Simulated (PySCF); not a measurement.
C₄O₄, charge −2, SMILES `O=C1C(=O)C([O-])=C1[O-]`.

Method: PBE0/def2-SVPD; geometry: GFN2-xTB; program: PySCF. This is a single-reference result, which may miss multireference character in this system. No frequency check shows the geometry to be a minimum. For an anion such functionals hold the outermost electrons too loosely, so the response is rough.

Input script:

```python
import numpy as np
from pyscf import gto, scf, dft
from pyscf.scf import atom_ks, atom_hf
from scipy.linalg import block_diag

def solve(mol, dm0=None, hcore=None):
    mf = (dft.UKS if mol.spin else dft.RKS)(mol, xc='pbe0')
    mf.grids.level = 3
    mf = mf.density_fit(auxbasis='def2-universal-jkfit')
    mf.conv_tol, mf.max_cycle = 1e-8, 80
    if hcore is not None:
        mf.get_hcore = lambda *args: hcore
    mf.kernel(dm0)
    if not mf.converged:
        mf = mf.newton().run(mf.mo_coeff, mf.mo_occ, max_cycle=30)
    assert mf.converged, 'SCF not converged'
    return mf

mol = gto.M(atom='''
O      1.62627     1.62639     0.00000
C      0.73304     0.73313     0.00000
C     -0.73311     0.73305     0.00000
O     -1.62644     1.62621     0.00000
C     -0.73302    -0.73311     0.00000
O     -1.62626    -1.62638     0.00000
C      0.73313    -0.73302     0.00000
O      1.62639    -1.62626     0.00000
''', basis='def2-svpd', charge=-2, spin=0, verbose=4)
field = np.array([-0.0, -0.0, -0.002])  # atomic units
mol.set_common_orig(mol.atom_charges() @ mol.atom_coords() / mol.atom_charges().sum())
mf = solve(mol)
out = dict(dm0=mf.make_rdm1(), d0=mf.dip_moment(unit='AU'), e0=mf.e_tot)
for name, sign in (('p', 1), ('m', -1)):
    h = mf.get_hcore() + sign * np.einsum('x,xij->ij', field, mol.intor('int1e_r'))
    mi = solve(mol, mf.make_rdm1(), h)
    out.update({'dm' + name: mi.make_rdm1(), 'd' + name: mi.dip_moment(unit='AU'), 'e' + name: mi.e_tot})
# spherically averaged free atoms, for the promolecule
atm = atom_ks.get_atm_nrks(mol, xc='pbe0')
pro = block_diag(*[(atm[a[0]][2] * atm[a[0]][3]) @ atm[a[0]][2].T for a in mol._atom])
np.savez('result.npz', pro=pro, **out)
```

Run with:

```sh
OMP_NUM_THREADS=1 python input.py
```

The run took 94 s on 1 thread of Arm Neoverse V1 (shared host), peak memory 0.79 GiB.

Partitions, critical points and surface values were worked out afterwards from this run's density.

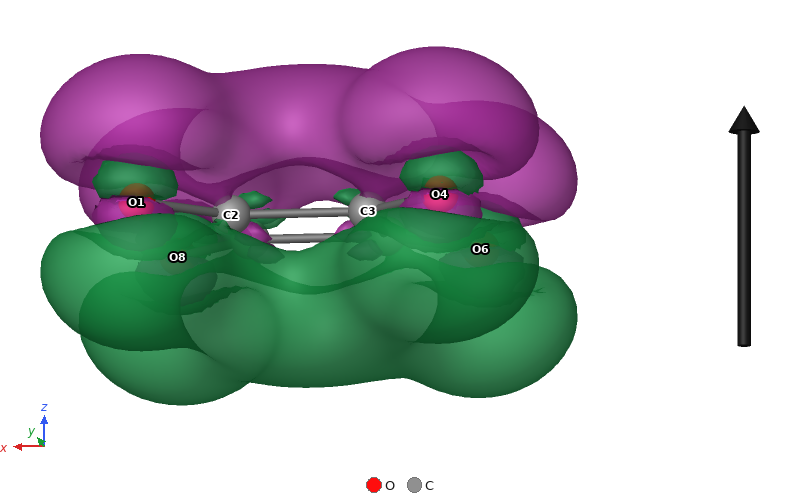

Change of the electron density in a uniform field of 0.10 V/Å along +z (arrow), surfaces at ±0.0004 e/Å³ (green: gain, purple: loss).

The field was applied in both directions; the picture shows the one opposite to the script's first.

How large is the response?

The induced dipole is 0.24 D (along the field); α along this axis, from the fields in both directions, is 46 bohr³ (6.9 Å³).
